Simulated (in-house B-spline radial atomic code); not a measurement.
The closed-shell system Pm¹³⁺, [Kr] 4d10 5s2. All runs are linear response, scalar-relativistic (spin-free X2C), without spin-orbit coupling, computed with an in-house B-spline radial code. Wanted, and plotted below: the lowest ¹P (full response) and ³P (Tamm-Dancoff) excitations, 5s→5p, by BHandHLYP, LC-wPBE, PBE, TDHF and wB97X.

The ¹P energy runs from 30.9 eV (TDHF) to 32.8 eV (PBE), the ³P energy from 23.8 eV (TDHF) to 26.5 eV (PBE). The gap between the two (full singlet less Tamm-Dancoff triplet) is smallest for wB97X (5.50 eV) and largest for TDHF (7.05 eV).

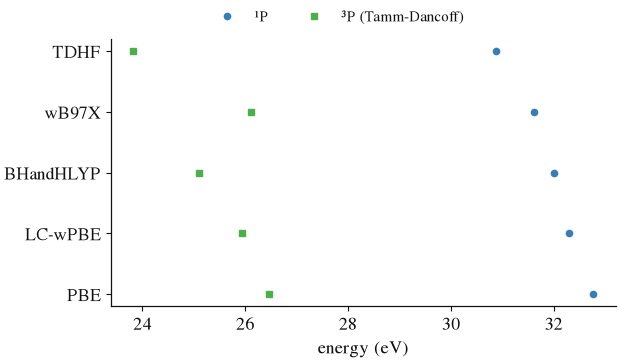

Run times: 5 timed runs behind this took 2.2 to 3.7 s of wall time each (median 3.1 s), on one thread of Arm Neoverse N1. The hosts were shared with other jobs, which can slow a run.
